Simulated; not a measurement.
# Counting the atoms in a cell of Ti₄CN₃

Ti₄CN₃, cubic, space group Pm3̄m (No. 221), a = 4.192 Å. Cell and atoms were relaxed with LDA.

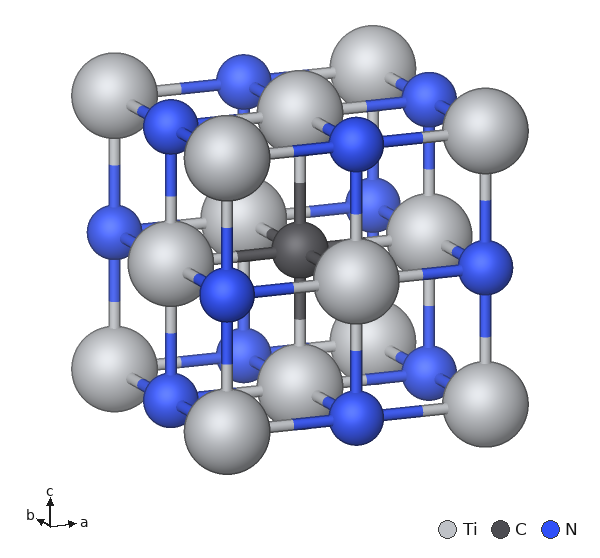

An atom on a face belongs half to this cell, one on an edge a quarter and one at a corner an eighth, since the neighbouring cells share it. That gives:

| element | place | drawn | share of each | atoms |
| --- | --- | --- | --- | --- |
| Ti | at a corner | 8 | 1/8 | 1 |
| Ti | on a face | 6 | 1/2 | 3 |
| C | inside | 1 | 1 | 1 |
| N | on an edge | 12 | 1/4 | 3 |

So the cell holds 4 Ti, 1 C and 3 N, which is one formula unit of Ti₄CN₃.

Its volume is 73.69 Å³ and the atoms in it weigh 245.50 u, so the density is 245.50 × 1.6605 / 73.69 = 5.53 g/cm³.

This arrangement was built for the calculation; it isn't taken from a measured crystal.

Cost of the run (cell relaxation, LDA, Ti4CN3, 8 atoms, k-mesh 10×10×10, cutoff 420 eV): 5.6 s of wall time on 4 threads of Arm Neoverse V2, shared host.
